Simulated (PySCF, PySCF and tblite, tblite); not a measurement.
# C6H11N: a scan of pyramidal angle, part 4 of 4

PySCF and tblite. Atoms count from 0. The steps go on from the part before.

## (17) Couplings, coordinate held at 27.7: B3LYP/pcJ-1+6-31G*

The job: settings as JSON, then the geometry in Å.

```
{"job": {"kind": "j", "xc": "B3LYP", "basis": {"default": "6-31G*", "H": "pcJ-1", "N": "pcJ-1"}, "nuclei": ["H", "N"], "every": 2, "pop": false}, "charge": 0, "multiplicity": 1}
C      2.647374     0.199265    -0.003175
C      1.338165     0.807393    -0.389026
C      0.149499     0.248497    -0.229532
C     -1.167698     0.863496    -0.625018
C     -2.182912     0.059332     0.187043
N     -1.569631    -1.247064     0.232551
C     -0.141599    -1.089311     0.402576
H      3.205304     0.882994     0.636101
H      3.251703     0.015056    -0.891748
H      2.509156    -0.739928     0.523705
H      1.401605     1.786556    -0.846102
H     -1.207739     1.932168    -0.421440
H     -1.338026     0.704790    -1.692064
H     -2.312187     0.516747     1.185744
H     -3.161793    -0.003182    -0.292648
H     -2.014805    -1.932373     0.825732
H      0.179023    -1.077954     1.461004
H      0.380769    -1.909992    -0.099756
```

What it wrote:

```text
coarse grid: 14400 points
cycle   1  E = -289.9726379577  dE =  8.509e-01  |g| = 4.971e-01  |ddm| = 3.547e+00
cycle   2  E = -289.9520294711  dE =  2.061e-02  |g| = 5.882e-01  |ddm| = 1.118e+00
cycle   3  E = -290.0392590693  dE = -8.723e-02  |g| = 6.101e-02  |ddm| = 6.348e-01
cycle   4  E = -290.0397704750  dE = -5.114e-04  |g| = 3.163e-02  |ddm| = 7.231e-02
cycle   5  E = -290.0399751371  dE = -2.047e-04  |g| = 8.248e-03  |ddm| = 3.184e-02
cycle   6  E = -290.0399875788  dE = -1.244e-05  |g| = 4.223e-03  |ddm| = 9.961e-03
cycle   7  E = -290.0399919946  dE = -4.416e-06  |g| = 3.395e-04  |ddm| = 4.021e-03
final grid: 137336 points
cycle   8  E = -289.9985536084  dE = -5.238e-05  |g| = 7.295e-03  |ddm| = 3.031e-02
cycle   9  E = -289.9985465160  dE =  7.092e-06  |g| = 9.019e-03  |ddm| = 1.635e-02
cycle  10  E = -289.9985673894  dE = -2.087e-05  |g| = 1.301e-03  |ddm| = 9.749e-03
cycle  11  E = -289.9985677659  dE = -3.765e-07  |g| = 4.361e-04  |ddm| = 1.523e-03
cycle  12  E = -289.9985678147  dE = -4.874e-08  |g| = 6.490e-05  |ddm| = 4.069e-04
cycle  13  E = -289.9985678154  dE = -7.512e-10  |g| = 3.000e-05  |ddm| = 7.713e-05
converged SCF energy = -289.9985678154

Indirect spin-spin couplings (Hz)
  i      j    bonds     total        FC       PSO       DSO        SD
  5 N   11 H    3     -6.396    -6.447    -0.142     0.191     0.002
  5 N   12 H    3     -0.063    -0.101     0.003     0.016     0.019
  5 N   13 H    2      0.371     0.358    -0.093     0.084     0.023
  5 N   14 H    2     -4.715    -4.718    -0.054     0.049     0.007
  5 N   15 H    1    -78.879   -75.348    -2.845    -0.393    -0.293
  5 N   16 H    2      0.175     0.208    -0.115     0.076     0.007
  5 N   17 H    2     -5.529    -5.556    -0.031     0.031     0.026
  7 H    8 H    2    -19.517   -19.077     2.246    -2.685         -
  7 H    9 H    2    -13.271   -12.748     2.137    -2.660         -
  7 H   10 H    3      5.257     5.364     0.445    -0.552         -
  7 H   11 H    5      1.809     2.003     0.352    -0.546         -
  7 H   12 H    5      4.428     4.778     0.735    -1.084         -
  7 H   13 H    6     -0.237    -0.071     0.306    -0.472         -
  7 H   14 H    6     -0.162     0.129     0.692    -0.984         -
  7 H   15 H    6     -0.303    -0.082     0.778    -1.000         -
  7 H   16 H    5      3.474     3.566     0.061    -0.153         -
  7 H   17 H    5      1.876     2.183     0.655    -0.962         -
  8 H    9 H    2    -14.108   -13.606     2.129    -2.631         -
  8 H   10 H    3      3.983     4.180     0.598    -0.795         -
  8 H   11 H    5      2.348     2.646     0.630    -0.928         -
  8 H   12 H    5      6.324     6.518     0.321    -0.515         -
  8 H   13 H    6     -0.356    -0.072     0.645    -0.929         -
  8 H   14 H    6     -0.410    -0.138     0.660    -0.932         -
  8 H   15 H    6     -0.277    -0.064     0.819    -1.033         -
  8 H   16 H    5      3.347     3.648     0.631    -0.931         -
  8 H   17 H    5      3.615     3.641    -0.091     0.065         -
  9 H   10 H    3     12.648    13.640     1.875    -2.867         -
  9 H   11 H    5     -0.269     0.087     0.688    -1.043         -
  9 H   14 H    6     -0.224     0.038     0.718    -0.981         -
  9 H   16 H    5      0.573     0.014    -1.376     1.935         -
  9 H   17 H    5      0.773     0.195    -1.399     1.978         -
 10 H   11 H    4     -1.339    -1.655    -0.816     1.132         -
 10 H   12 H    4     -3.686    -3.641    -0.047     0.001         -
 10 H   13 H    5     -0.222     0.026     0.499    -0.748         -
 10 H   14 H    5     -0.164     0.157     0.782    -1.104         -
 10 H   15 H    5      0.733     1.076     1.315    -1.657         -
 10 H   16 H    4     -4.079    -3.482     0.950    -1.548         -
 10 H   17 H    4     -3.645    -3.022     0.986    -1.608         -
 11 H   12 H    2    -16.235   -15.920     1.833    -2.149         -
 11 H   13 H    3      6.484     6.399    -0.153     0.238         -
 11 H   14 H    3      0.067     0.486     0.822    -1.241         -
 11 H   15 H    4      1.673     2.071     1.920    -2.318         -
 11 H   16 H    4     -1.817    -1.409     0.820    -1.228         -
 11 H   17 H    4     -2.545    -1.915     1.391    -2.022         -
 12 H   13 H    3     10.952    11.799     1.740    -2.587         -
 12 H   14 H    3      8.773     8.706    -0.123     0.190         -
 12 H   15 H    4     -0.743    -0.505     1.961    -2.199         -
 12 H   16 H    4     -4.513    -3.917     1.444    -2.040         -
 12 H   17 H    4     -2.697    -2.441     0.477    -0.732         -
 13 H   14 H    2     -7.782    -7.297     1.640    -2.125         -
 13 H   15 H    3      2.943     3.044     0.735    -0.836         -
 13 H   16 H    4      0.671     0.611    -0.251     0.311         -
 13 H   17 H    4     -0.828    -0.310     1.528    -2.045         -
 14 H   15 H    3      0.179     0.297     1.017    -1.135         -
 14 H   16 H    4     -1.226    -0.725     1.485    -1.986         -
 14 H   17 H    4     -0.967    -0.571     1.442    -1.837         -
 15 H   16 H    3      5.043     5.034     0.466    -0.458         -
 15 H   17 H    3     -0.418    -0.287     1.243    -1.374         -
 16 H   17 H    2    -14.385   -14.047     1.518    -1.857         -
```

It took 29 s on 1 thread of Intel Xeon 6975P-C, shared host; peak memory 1.1 GiB.

In short: HOMO -5.67 eV, LUMO 0.70 eV; dipole 0.77 D.

## (18) Couplings, coordinate held at -28.5: B3LYP/pcJ-1+6-31G*

The job: settings as JSON, then the geometry in Å.

```
{"job": {"kind": "j", "xc": "B3LYP", "basis": {"default": "6-31G*", "H": "pcJ-1", "N": "pcJ-1"}, "nuclei": ["H", "N"], "every": 2, "pop": false}, "charge": 0, "multiplicity": 1}
C      2.652445     0.158384    -0.068686
C      1.338009     0.756167    -0.454744
C      0.146201     0.259080    -0.166644
C     -1.175988     0.871504    -0.557640
C     -2.195510     0.049831     0.256210
N     -1.574210    -1.236552     0.470051
C     -0.151786    -1.010660     0.610330
H      3.225311     0.870324     0.525961
H      3.237764    -0.070298    -0.960017
H      2.522597    -0.751886     0.509183
H      1.402254     1.679355    -1.017973
H     -1.217883     1.936080    -0.332376
H     -1.347029     0.742194    -1.629755
H     -2.350372     0.521078     1.234181
H     -3.160058    -0.049969    -0.240113
H     -1.850861    -1.980087    -0.151386
H      0.077628    -0.849430     1.673207
H      0.426682    -1.867249     0.261087
```

What it wrote:

```text
coarse grid: 14400 points
cycle   1  E = -289.9703057547  dE =  8.350e-01  |g| = 4.954e-01  |ddm| = 3.537e+00
cycle   2  E = -289.9551443829  dE =  1.516e-02  |g| = 5.682e-01  |ddm| = 1.111e+00
cycle   3  E = -290.0366966948  dE = -8.155e-02  |g| = 5.901e-02  |ddm| = 6.090e-01
cycle   4  E = -290.0372120467  dE = -5.154e-04  |g| = 2.799e-02  |ddm| = 6.721e-02
cycle   5  E = -290.0373706491  dE = -1.586e-04  |g| = 7.137e-03  |ddm| = 3.022e-02
cycle   6  E = -290.0373815800  dE = -1.093e-05  |g| = 4.363e-04  |ddm| = 8.031e-03
cycle   7  E = -290.0373816016  dE = -2.156e-08  |g| = 3.121e-04  |ddm| = 7.120e-04
final grid: 137336 points
cycle   8  E = -289.9963729908  dE = -5.254e-05  |g| = 6.951e-03  |ddm| = 2.914e-02
cycle   9  E = -289.9963687083  dE =  4.282e-06  |g| = 8.071e-03  |ddm| = 1.486e-02
cycle  10  E = -289.9963857463  dE = -1.704e-05  |g| = 6.247e-04  |ddm| = 8.295e-03
cycle  11  E = -289.9963857818  dE = -3.553e-08  |g| = 4.663e-04  |ddm| = 9.969e-04
cycle  12  E = -289.9963858366  dE = -5.483e-08  |g| = 7.069e-05  |ddm| = 4.536e-04
cycle  13  E = -289.9963858377  dE = -1.049e-09  |g| = 2.836e-05  |ddm| = 8.350e-05
cycle  14  E = -289.9963858378  dE = -1.784e-10  |g| = 2.840e-06  |ddm| = 2.899e-05
converged SCF energy = -289.9963858378

Indirect spin-spin couplings (Hz)
  i      j    bonds     total        FC       PSO       DSO        SD
  5 N   11 H    3     -2.243    -2.373    -0.068     0.186     0.013
  5 N   12 H    3      0.231     0.140     0.020     0.068     0.003
  5 N   13 H    2     -4.868    -4.891    -0.053     0.030     0.046
  5 N   14 H    2     -0.119    -0.053    -0.126     0.070    -0.010
  5 N   15 H    1    -82.442   -78.820    -2.884    -0.405    -0.334
  5 N   16 H    2     -5.676    -5.695    -0.060     0.025     0.053
  5 N   17 H    2      0.171     0.255    -0.136     0.058    -0.006
  7 H    8 H    2    -19.503   -19.063     2.245    -2.684         -
  7 H    9 H    2    -13.708   -13.198     2.129    -2.638         -
  7 H   10 H    3      4.713     4.852     0.497    -0.637         -
  7 H   11 H    5      2.662     2.850     0.330    -0.519         -
  7 H   12 H    5      4.834     5.176     0.715    -1.056         -
  7 H   13 H    6     -0.261    -0.086     0.342    -0.517         -
  7 H   14 H    6     -0.201     0.091     0.692    -0.984         -
  7 H   15 H    6     -0.347    -0.082     0.827    -1.091         -
  7 H   16 H    5      3.914     3.999     0.048    -0.133         -
  7 H   17 H    5      1.755     2.030     0.576    -0.850         -
  8 H    9 H    2    -13.491   -12.976     2.137    -2.653         -
  8 H   10 H    3      4.486     4.645     0.530    -0.689         -
  8 H   11 H    5      2.697     3.002     0.648    -0.954         -
  8 H   12 H    5      5.507     5.700     0.323    -0.516         -
  8 H   13 H    6     -0.365    -0.078     0.658    -0.945         -
  8 H   14 H    6     -0.409    -0.143     0.637    -0.904         -
  8 H   15 H    6     -0.269    -0.084     0.480    -0.664         -
  8 H   16 H    5      3.211     3.540     0.698    -1.027         -
  8 H   17 H    5      2.978     3.025    -0.036    -0.011         -
  9 H   10 H    3     12.800    13.794     1.875    -2.869         -
  9 H   11 H    5     -0.226     0.123     0.679    -1.027         -
  9 H   13 H    6     -0.152    -0.001     0.387    -0.538         -
  9 H   14 H    6     -0.208     0.051     0.705    -0.964         -
  9 H   16 H    5      0.599     0.178    -1.041     1.461         -
  9 H   17 H    5      0.611    -0.079    -1.698     2.389         -
 10 H   11 H    4     -1.721    -1.971    -0.668     0.918         -
 10 H   12 H    4     -3.431    -3.458    -0.223     0.251         -
 10 H   14 H    5     -0.189     0.126     0.763    -1.078         -
 10 H   15 H    5     -0.299     0.052     0.970    -1.322         -
 10 H   16 H    4     -3.934    -3.357     0.961    -1.539         -
 10 H   17 H    4     -3.187    -2.561     0.985    -1.610         -
 11 H   12 H    2    -16.919   -16.641     1.839    -2.116         -
 11 H   13 H    3      7.030     6.913    -0.192     0.310         -
 11 H   14 H    3      0.338     0.778     0.868    -1.309         -
 11 H   15 H    4     -0.894    -0.384     1.756    -2.267         -
 11 H   16 H    4     -2.601    -2.267     0.657    -0.990         -
 11 H   17 H    4     -2.716    -2.084     1.388    -2.021         -
 12 H   13 H    3     10.990    11.830     1.697    -2.537         -
 12 H   14 H    3      9.224     9.148    -0.116     0.193         -
 12 H   15 H    4     -0.248    -0.143     0.152    -0.257         -
 12 H   16 H    4     -4.414    -3.817     1.443    -2.040         -
 12 H   17 H    4     -1.972    -1.635     0.669    -1.005         -
 13 H   14 H    2    -12.553   -12.027     1.666    -2.192         -
 13 H   15 H    3     11.360    11.757     2.925    -3.322         -
 13 H   17 H    4     -1.159    -0.636     1.514    -2.037         -
 14 H   15 H    3      7.920     7.850     0.164    -0.093         -
 14 H   16 H    4     -1.209    -0.694     1.490    -2.006         -
 14 H   17 H    4      0.724     1.144     1.468    -1.889         -
 15 H   16 H    3      9.668    10.014     2.754    -3.100         -
 15 H   17 H    3      9.264     9.135     0.004     0.126         -
 16 H   17 H    2    -17.141   -16.761     1.540    -1.920         -
```

It took 30 s on 1 thread of Intel Xeon 6975P-C, shared host; peak memory 1.1 GiB.

In short: HOMO -5.70 eV, LUMO 0.68 eV; dipole 1.02 D.

## (19) The scan in numbers

The job: settings as JSON, then the geometry in Å.

```
{"job": {"smiles": "C/C=C1/CCNC1", "charge": 0, "mult": 1, "motion": "pyramidal angle", "what": "nitrogen in a ring", "atoms": [5], "drives": [{"terms": [["t", [15, 4, 6, 5], 0.3333333333333333], ["t", [4, 6, 15, 5], 0.3333333333333333], ["t", [6, 15, 4, 5], 0.3333333333333333]], "values": [-1.3, -1, -0.7, -0.35, 0, 0.35, 0.7, 1, 1.3], "scaled": true}], "study": "scan", "seed": 301, "jobs": [{"kind": "nmr", "xc": "PBE0", "basis": "pcSseg-1", "solvent": "dichloromethane", "every": 1}, {"kind": "j", "xc": "B3LYP", "basis": {"default": "6-31G*", "H": "pcJ-1", "N": "pcJ-1"}, "nuclei": ["H", "N"], "every": 2}], "xc": "PBE0", "basis": "pcSseg-1", "kind": "scan"}, "charge": 0, "multiplicity": 1}
C      2.644110     0.149998    -0.067969
C      1.328947     0.737297    -0.465541
C      0.137610     0.247401    -0.164303
C     -1.188403     0.848043    -0.558870
C     -2.186537     0.042325     0.290553
N     -1.589194    -1.273023     0.474983
C     -0.164025    -1.002473     0.639112
H      3.205243     0.867168     0.531218
H      3.238921    -0.073158    -0.953972
H      2.517749    -0.760511     0.510083
H      1.390710     1.648295    -1.048249
H     -1.235100     1.918402    -0.363744
H     -1.374797     0.687913    -1.624887
H     -2.286566     0.501062     1.279254
H     -3.175513    -0.038823    -0.159070
H     -1.727543    -1.820041    -0.370830
H      0.023029    -0.809638     1.703052
H      0.432600    -1.863921     0.337523
```

What it wrote:

```text
coordinate    xTB      DFT (kcal/mol)
    44.70    4.929    3.208
    37.20    1.194    0.464
    27.70    1.383    1.155
    14.60    4.154    4.047
     0.30    6.138    6.096
   -14.30    5.410    5.640
   -28.50    1.883    2.498
   -38.30    0.000    0.000
   -45.60    2.313    1.433
```

Shieldings (ppm) of atoms that vary much, hydrogens weighed ten times:

```
coordinate (°)  DFT energy (kcal/mol)     N5    H15    H16    H13     C4
          44.7                   3.21  214.0  29.95  28.14  28.90  132.6
          37.2                   0.46  216.6  30.50  28.01  28.80  135.2
          27.7                   1.16  225.2  30.91  27.83  28.63  136.9
          14.6                   4.05  238.7  31.30  27.58  28.37  138.0
           0.3                   6.10  248.0  31.42  27.44  28.23  138.3
         -14.3                   5.64  247.2  30.99  27.50  28.31  138.0
         -28.5                   2.50  229.1  30.32  28.03  28.68  136.8
         -38.3                   0.00  212.3  30.50  28.28  28.93  134.9
         -45.6                   1.43  201.8  30.78  28.41  29.07  133.1
```

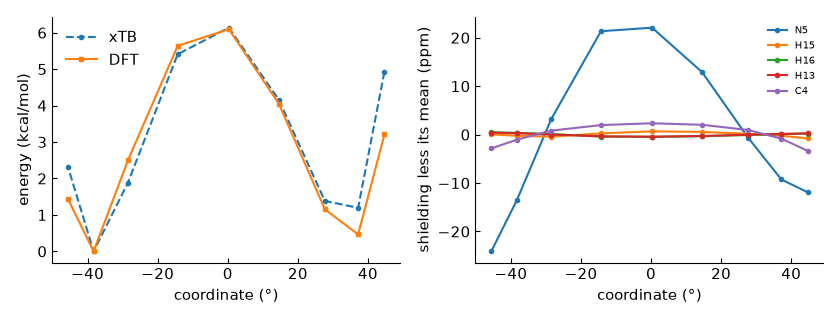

Energy and shieldings along the coordinate.

Couplings (Hz) that vary most:

```csv
coordinate (°),N5–H15,H13–H15,H15–H16,H15–H17,H14–H15,N5–H17
44.7,-54.1,7.2,9.7,0.2,0.2,-6.6
27.7,-78.9,2.9,5.0,-0.4,0.2,-5.5
0.3,-103.4,-1.9,-1.7,1.4,2.9,-1.2
-28.5,-82.4,11.4,9.7,9.3,7.9,0.2
-45.6,-52.8,14.8,13.9,6.6,4.7,-1.9
```

## (20) Results

The summary covers parts 1 to 4.

| quantity | value |
| --- | --- |
| energy range along the scan | DFT 6.10, xTB 6.14 kcal/mol |
| range of σ(N5) | 201.8 to 248.0 ppm |

What this shows: The coupling N5–H15 swings from -103.4 to -52.8 Hz along the coordinate. The DFT energy changes by 6.10 kcal/mol over the points computed, against kT of 0.59 kcal/mol at 298 K.
